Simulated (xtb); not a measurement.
Calculation of the molecule and its ions of CH5NSSi

CH5NSSi, SMILES C1N[SiH2]S1, computed with GFN2-xTB (xtb 6.7.1).

The geometry was optimised with GFN2-xTB.

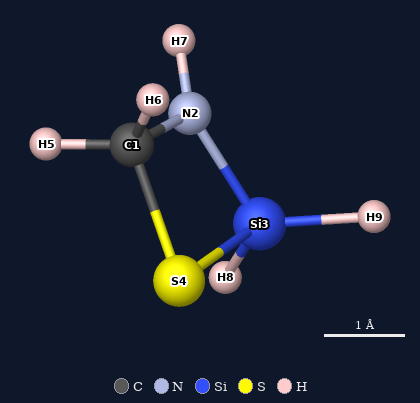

*The structure (ball-and-stick view, seen at a tilt; atoms are numbered from 1 in the order of the input).*

## Input file (input.sdf)
```

     RDKit          3D

  9  9  0  0  0  0  0  0  0  0999 V2000
   -0.4120    0.9429   -0.6079 C   0  0  0  0  0  0  0  0  0  0  0  0
    0.7422    0.1524   -0.2749 N   0  0  0  0  0  0  0  0  0  0  0  0
    0.1412   -1.0657    0.7648 Si  0  0  0  0  0  4  0  0  0  0  0  0
   -1.6685    0.0502    0.3706 S   0  0  0  0  0  0  0  0  0  0  0  0
   -0.6740    0.9178   -1.6692 H   0  0  0  0  0  0  0  0  0  0  0  0
   -0.3421    1.9818   -0.2742 H   0  0  0  0  0  0  0  0  0  0  0  0
    1.6294    0.3672   -0.6978 H   0  0  0  0  0  0  0  0  0  0  0  0
    0.0960   -2.4166    0.2186 H   0  0  0  0  0  0  0  0  0  0  0  0
    0.5762   -0.9763    2.1528 H   0  0  0  0  0  0  0  0  0  0  0  0
  2  1  1  0
  3  2  1  0
  4  3  1  0
  4  1  1  0
  5  1  1  0
  6  1  1  0
  7  2  1  0
  8  3  1  0
  9  3  1  0
M  END
$$$$
```

Launched with:
```bash
xtb input.sdf --pop --gfn 2 --iterations 30 --vipea > run.log 2> xtb.err
```

## Output
```
* xtb version 6.7.1
   ID    Z sym.   atoms
    1    6 C      1
    2    7 N      2
    3   14 Si     3
    4   16 S      4
    5    1 H      5-9

           -------------------------------------------------
          |                Calculation Setup                |
           -------------------------------------------------

          program call               : xtb input.sdf --pop --gfn 2 --iterations 30 --vipea
          coordinate file            : input.sdf
          omp threads                :                     1

molecular fragmentation (1/2 indicates fragments):
111112112
# atoms in fragment 1/2:     7     2
 fragment masses (1/2) :       89.19        2.02
CMA distance (Bohr)    :   2.184
constraining FC (au)   :  0.0500

           -------------------------------------------------
          |                 G F N 2 - x T B                 |
           -------------------------------------------------

      * Hamiltonian:
        H0-scaling (s, p, d)           1.850000    2.230000    2.230000
        zeta-weighting                 0.500000
      * Dispersion:
        s8                             2.700000
        a1                             0.520000
        a2                             5.000000
        s9                             5.000000
      * Repulsion:
        kExp                           1.500000    1.000000
        rExp                           1.000000
      * Coulomb:
        alpha                          2.000000
        third order                    shell-resolved
        anisotropic                    true
        a3                             3.000000
        a5                             4.000000
        cn-shift                       1.200000
        cn-exp                         4.000000
        max-rad                        5.000000

          ...................................................
          :                      SETUP                      :
          :.................................................:
          :  # basis functions                  33          :
          :  # atomic orbitals                  31          :
          :  # shells                           15          :
          :  # electrons                        24          :
          :  max. iterations                    30          :
          :  Hamiltonian                  GFN2-xTB          :
          :  restarted?                      false          :
          :  GBSA solvation                  false          :
          :  PC potential                    false          :
          :  electronic temp.          300.0000000     K    :
          :  accuracy                    1.0000000          :
          :  -> integral cutoff          0.2500000E+02      :
          :  -> integral neglect         0.1000000E-07      :
          :  -> SCF convergence          0.1000000E-05 Eh   :
          :  -> wf. convergence          0.1000000E-03 e    :
          :  Broyden damping             0.4000000          :
          :  net charge                          0          :
          :  unpaired electrons                  0          :
          ...................................................

 iter      E             dE          RMSdq      gap      omega  full diag
   1    -12.6291610 -0.126292E+02  0.910E+00    4.15       0.0  T
   2    -12.7205333 -0.913723E-01  0.390E+00    3.40       1.0  T
   3    -12.7199665  0.566839E-03  0.304E+00    4.04       1.0  T
   4    -12.7297600 -0.979357E-02  0.107E+00    3.46       1.0  T
   5    -12.7298582 -0.982209E-04  0.803E-01    3.73       1.0  T
   6    -12.7309612 -0.110298E-02  0.174E-01    3.61       1.0  T
   7    -12.7309967 -0.354784E-04  0.777E-02    3.61       1.0  T
   8    -12.7309986 -0.193983E-05  0.370E-02    3.61       1.0  T
   9    -12.7310011 -0.250623E-05  0.128E-02    3.60       2.6  T
  10    -12.7310014 -0.272675E-06  0.419E-03    3.60       8.0  T
  11    -12.7310014 -0.170355E-07  0.177E-03    3.60      18.9  T
  12    -12.7310014 -0.252646E-08  0.101E-03    3.60      33.0  T
  13    -12.7310014 -0.710058E-09  0.326E-04    3.60     102.4  T
  14    -12.7310014 -0.247480E-09  0.113E-04    3.60     296.0  T

   *** convergence criteria satisfied after 14 iterations ***

         #    Occupation            Energy/Eh            Energy/eV
      -------------------------------------------------------------
         1        2.0000           -0.7563301             -20.5808
       ...           ...                  ...                  ...
         6        2.0000           -0.5216848             -14.1958
         7        2.0000           -0.4894626             -13.3190
         8        2.0000           -0.4553960             -12.3920
         9        2.0000           -0.4424796             -12.0405
        10        2.0000           -0.4026222             -10.9559
        11        2.0000           -0.3891128             -10.5883
        12        2.0000           -0.3586400              -9.7591 (HOMO)
        13                         -0.2262479              -6.1565 (LUMO)
        14                         -0.2054079              -5.5894
        15                         -0.1696814              -4.6173
        16                         -0.1282692              -3.4904
        17                         -0.0862316              -2.3465
       ...                                ...                  ...
        31                          0.7158010              19.4779
      -------------------------------------------------------------
                  HL-Gap            0.1323922 Eh            3.6026 eV
             Fermi-level           -0.2924439 Eh           -7.9578 eV

 SCC (total)                   0 d,  0 h,  0 min,  0.004 sec
 SCC setup                      ...        0 min,  0.000 sec (  1.509%)
 Dispersion                     ...        0 min,  0.000 sec (  0.839%)
 classical contributions        ...        0 min,  0.000 sec (  0.270%)
 integral evaluation            ...        0 min,  0.001 sec ( 18.216%)
 iterations                     ...        0 min,  0.002 sec ( 47.383%)
 molecular gradient             ...        0 min,  0.001 sec ( 30.635%)
 printout                       ...        0 min,  0.000 sec (  0.964%)

         :::::::::::::::::::::::::::::::::::::::::::::::::::::
         ::                     SUMMARY                     ::
         :::::::::::::::::::::::::::::::::::::::::::::::::::::
         :: total energy             -12.615280093580 Eh    ::
         :: gradient norm              0.000958425174 Eh/a0 ::
         :: HOMO-LUMO gap              3.602573877284 eV    ::
         ::.................................................::
         :: SCC energy               -12.730999124255 Eh    ::
         :: -> isotropic ES            0.031161583161 Eh    ::
         :: -> anisotropic ES          0.001059323357 Eh    ::
         :: -> anisotropic XC          0.003958614621 Eh    ::
         :: -> dispersion             -0.005874728187 Eh    ::
         :: repulsion energy           0.115719030675 Eh    ::
         :: add. restraining           0.000000000000 Eh    ::
         :: total charge               0.000000000000 e     ::
         :::::::::::::::::::::::::::::::::::::::::::::::::::::

           -------------------------------------------------
          |        vertical delta SCC IP calculation        |
           -------------------------------------------------

 iter      E             dE          RMSdq      gap      omega  full diag
   1    -12.2213363 -0.122213E+02  0.500E+00    3.60       0.0  T
   2    -12.1619593  0.593770E-01  0.360E+00    4.06       1.0  T
   3    -12.2262321 -0.642728E-01  0.333E+00    3.84       1.0  T
   4    -12.2418161 -0.155840E-01  0.213E+00    4.09       1.0  T
   5    -12.2515527 -0.973659E-02  0.124E+00    4.22       1.0  T
   6    -12.2545342 -0.298156E-02  0.672E-01    4.21       1.0  T
   7    -12.2547332 -0.198969E-03  0.402E-01    4.30       1.0  T
   8    -12.2551267 -0.393502E-03  0.149E-01    4.28       1.0  T
   9    -12.2551404 -0.137177E-04  0.631E-02    4.28       1.0  T
  10    -12.2551478 -0.744032E-05  0.521E-02    4.27       1.0  T
  11    -12.2551520 -0.411948E-05  0.143E-02    4.28       2.3  T
  12    -12.2551522 -0.219807E-06  0.100E-02    4.28       3.3  T
  13    -12.2551525 -0.263945E-06  0.319E-03    4.28      10.5  T
  14    -12.2551525 -0.331826E-07  0.549E-04    4.28      60.7  T
  15    -12.2551525 -0.467111E-09  0.186E-04    4.28     179.3  T
     SCC iter.                  ...        0 min,  0.002 sec
     gradient                   ...        0 min,  0.001 sec
------------------------------------------------------------------------
empirical IP shift (eV):    4.8455
delta SCC IP (eV):    8.1030
------------------------------------------------------------------------
           -------------------------------------------------
          |        vertical delta SCC EA calculation        |
           -------------------------------------------------

 iter      E             dE          RMSdq      gap      omega  full diag
   1    -12.7396945 -0.127397E+02  0.695E+00    0.36       0.0  T
   2    -12.6785538  0.611407E-01  0.482E+00    0.97       1.0  T
   3    -12.7909357 -0.112382E+00  0.585E+00    0.71       1.0  T
   4    -12.8079667 -0.170311E-01  0.515E+00    0.73       1.0  T
   5    -12.8114782 -0.351145E-02  0.416E+00    0.75       1.0  T
   6    -12.8459563 -0.344781E-01  0.127E+00    0.43       1.0  T
   7    -12.8463477 -0.391393E-03  0.967E-01    0.40       1.0  T
   8    -12.8463031  0.446185E-04  0.434E-01    0.36       1.0  T
   9    -12.8465763 -0.273225E-03  0.208E-01    0.39       1.0  T
  10    -12.8465841 -0.777657E-05  0.786E-02    0.39       1.0  T
  11    -12.8465888 -0.478753E-05  0.252E-02    0.39       1.3  T
  12    -12.8465888  0.245228E-07  0.153E-02    0.39       2.2  T
  13    -12.8465890 -0.196313E-06  0.626E-03    0.39       5.3  T
  14    -12.8465890  0.969816E-08  0.346E-03    0.39       9.6  T
  15    -12.8465890 -0.120801E-07  0.133E-03    0.39      25.1  T
  16    -12.8465890 -0.373285E-08  0.310E-04    0.39     107.5  T
  17    -12.8465890 -0.747669E-10  0.771E-05    0.39     432.1  T
     SCC iter.                  ...        0 min,  0.002 sec
     gradient                   ...        0 min,  0.001 sec
------------------------------------------------------------------------
empirical EA shift (eV):    4.8455
delta SCC EA (eV):   -1.7002
------------------------------------------------------------------------
           -------------------------------------------------
          |                Property Printout                |
           -------------------------------------------------

    * Orbital Energies and Occupations

         #    Occupation            Energy/Eh            Energy/eV
      -------------------------------------------------------------
         1        2.0000           -0.5200929             -14.1524
         2        2.0000           -0.4652016             -12.6588
         3        2.0000           -0.4346053             -11.8262
         4        2.0000           -0.3864452             -10.5157
         5        2.0000           -0.3430331              -9.3344
         6        2.0000           -0.3336101              -9.0780
         7        2.0000           -0.2792224              -7.5980
         8        2.0000           -0.2482922              -6.7564
         9        2.0000           -0.2371850              -6.4541
        10        2.0000           -0.1901055              -5.1730
        11        2.0000           -0.1816439              -4.9428
        12        2.0000           -0.1563401              -4.2542
        13        0.9995           -0.0082912              -0.2256 (HOMO)
        14        0.0005            0.0061018               0.1660 (LUMO)
        15                          0.0562978               1.5319
        16                          0.1034394               2.8147
        17                          0.1194353               3.2500
        18                          0.1584033               4.3104
        19                          0.1988119               5.4099
        20                          0.2048136               5.5733
        21                          0.2198185               5.9816
        22                          0.2405149               6.5447
        23                          0.3068911               8.3509
        24                          0.3125314               8.5044
       ...                                ...                  ...
        31                          0.9335308              25.4027
      -------------------------------------------------------------
                  HL-Gap            0.0143929 Eh            0.3917 eV
             Fermi-level           -0.0417052 Eh           -1.1349 eV

     #   Z          covCN         q      C6AA      α(0)
     1   6 C        4.005     0.133    18.355     6.086
     2   7 N        2.763    -0.391    30.113     8.150
     3  14 Si       3.814     0.356   100.429    19.172
     4  16 S        2.016    -0.682   172.884    22.130
     5   1 H        0.924    -0.067     4.523     3.326
     6   1 H        0.924    -0.066     4.499     3.317
     7   1 H        0.860     0.059     2.223     2.335
     8   1 H        0.920    -0.171     8.875     4.659
     9   1 H        0.920    -0.171     8.877     4.660

 Mol. C6AA /au·bohr⁶  :       1970.941226
 Mol. C8AA /au·bohr⁸  :      70067.646653
 Mol. α(0) /au        :         73.835326

Wiberg/Mayer (AO) data.
largest (>0.10) Wiberg bond orders for each atom

 ---------------------------------------------------------------------------
     #   Z sym  total        # sym  WBO       # sym  WBO       # sym  WBO
 ---------------------------------------------------------------------------
     1   6 C    3.971 --     2 N    1.040     4 S    0.983     5 H    0.971
                             6 H    0.971
     2   7 N    3.156 --     1 C    1.040     3 Si   0.993     7 H    0.975
     3  14 Si   3.602 --     2 N    0.993     4 S    0.887     8 H    0.845
                             9 H    0.844
     4  16 S    2.028 --     1 C    0.983     3 Si   0.887
     5   1 H    0.996 --     1 C    0.971
     6   1 H    0.996 --     1 C    0.971
     7   1 H    0.996 --     2 N    0.975
     8   1 H    0.971 --     3 Si   0.845
     9   1 H    0.971 --     3 Si   0.844
 ---------------------------------------------------------------------------

molecular dipole:
                 x           y           z       tot (Debye)
 q only:        1.685       0.122      -0.515
   full:        2.134       0.847      -1.191       6.573
molecular quadrupole (traceless):
                xx          xy          yy          xz          yz          zz
 q only:       -4.033       0.884       1.672       1.118       1.128       2.360
  q+dip:       -8.284       3.366       2.695       1.473       3.594       5.589
   full:       -8.219       2.716       3.276       1.423       1.736       4.942

           -------------------------------------------------
          | TOTAL ENERGY              -12.730867687663 Eh   |
          | GRADIENT NORM               0.074454783446 Eh/α |
          | HOMO-LUMO GAP               0.391651307015 eV   |
           -------------------------------------------------

------------------------------------------------------------------------
------------------------------------------------------------------------
 total:
 *  cpu-time:     0 d,  0 h,  0 min,  0.017 sec
 * ratio c/w:     1.000 speedup
 SCF:
 *  cpu-time:     0 d,  0 h,  0 min,  0.011 sec
 * ratio c/w:     1.000 speedup
```

## Standard error
```
normal termination of xtb
```

## Key numbers

- outcome: converged
- electrons treated: 24
- total energy: −12.615280 hartree
- dispersion energy: −0.005875 hartree
- basis functions: 33
- hardware: 1 thread of Intel Xeon (Granite Rapids), 64 GiB of memory available, shared host
- peak memory: 0.068 GiB

## Remarks

Settings chosen away from the usual ones: method = gfn2-xtb; task = vipea; x = {"max_iter": 30}; geo = {"prev": 1}; partner = base.
